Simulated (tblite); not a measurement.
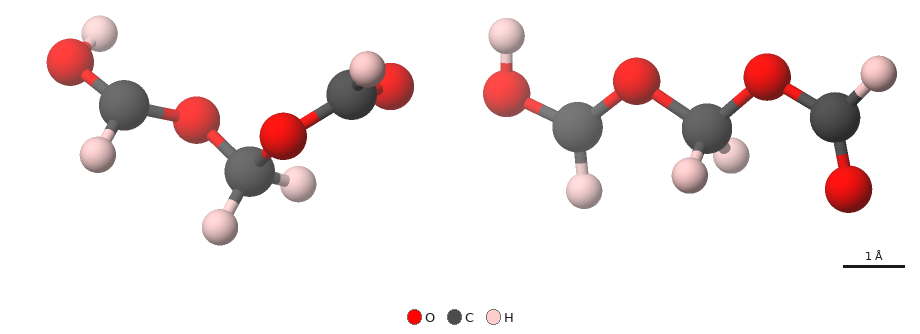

Two geometries of C₃H₅O₄ (multiplicity 2), drawn at one scale. One is the start of a relaxation, the other its converged end. A ball-and-stick model, seen at a tilt.

All numbers below come from GFN2-xTB geometry optimisation, gas phase (tblite). 

**Which one is relaxed?**

The left one is the relaxed one. Over 194 geometry steps the energy falls by 42.9 kJ/mol. The atom that moves furthest after the best rigid fit is an O atom (1.95 Å). Largest moves by element: O 1.95 Å, H 1.57 Å, C 0.76 Å. Among the contacts that change: C–O 1.435 → 1.377 Å, C–O 1.360 → 1.392 Å, C–O 1.216 → 1.191 Å, C–H 1.118 → 1.102 Å. Bond angles that change, for instance: O–C–O 120.6° → 113.6°, O–C–H 122.7° → 117.3°, C–O–C 112.4° → 117.4°. Groups turn about C–O by about 110°, C–O by about 85°.

Run time: the GFN2-xTB geometry optimisation behind this (12 atoms in its input) needed 1.4 s on one thread of Arm Neoverse N1, with a peak memory of 0.18 GiB. The host was shared with other jobs.
